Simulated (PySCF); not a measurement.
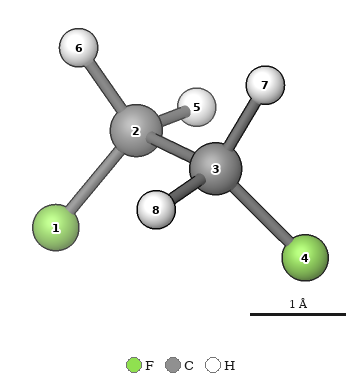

Figure 1. The structure as given in the input (ball-and-stick view, seen at a tilt; atoms are numbered from 1 in the order of the input). Bond lengths as drawn: C–C 1.50 Å, C–F 1.38 Å and C–H 1.09 to 1.10 Å.

# Run report: C$_{2}$H$_{4}$F$_{2}$, single-point calculation

The run: single-point calculation of C$_{2}$H$_{4}$F$_{2}$, SMILES FCCF. Method and program: CAM-B3LYP/ANO-RCC-VDZP, RKS, sfX2C (PySCF 2.14.0).

The run did not end well. The geometry comes from this level: PBE0-D4/def2-TZVP.

Input (job.py)
```python
# FCCF
from pyscf import gto, dft

mol = gto.M(
    atom='input.xyz',
    max_memory=1860,
    basis='ano-rcc-vdzp',
    verbose=3,
)

mf = dft.RKS(mol)
mf.xc = 'cam-b3lyp'
mf = mf.x2c()
mf.grids.level = 4
mf.conv_tol = 1e-10
mf.kernel()
if not mf.converged:
    mf = mf.newton().run(mf.mo_coeff, mf.mo_occ)

e_tot = mf.e_tot
print('E(%s) = %.9f' % ('CAM-B3LYP', e_tot))
```

File input.xyz
```
8

F     -1.312370     0.775570     0.874010
C     -0.115750     0.716060     0.193200
C      0.217900    -0.696080    -0.177380
F     -0.618130    -1.153280    -1.172850
H     -0.201180     1.337840    -0.702830
H      0.670250     1.117960     0.841860
H      1.248900    -0.742470    -0.544780
H      0.110390    -1.355610     0.688780
```

Run as:
```bash
OMP_NUM_THREADS=1 python job.py
```

What the run reported

| quantity | value |
| --- | --- |
| outcome | stopped at the time limit |
| basis functions | 76 |
| hardware | 1 thread of Intel Xeon (Granite Rapids), 192 GiB of memory available, shared host |
| wall time | 32 s |
| peak memory | 0.39 GiB |

The run was cut off by its time limit, so the output is incomplete.
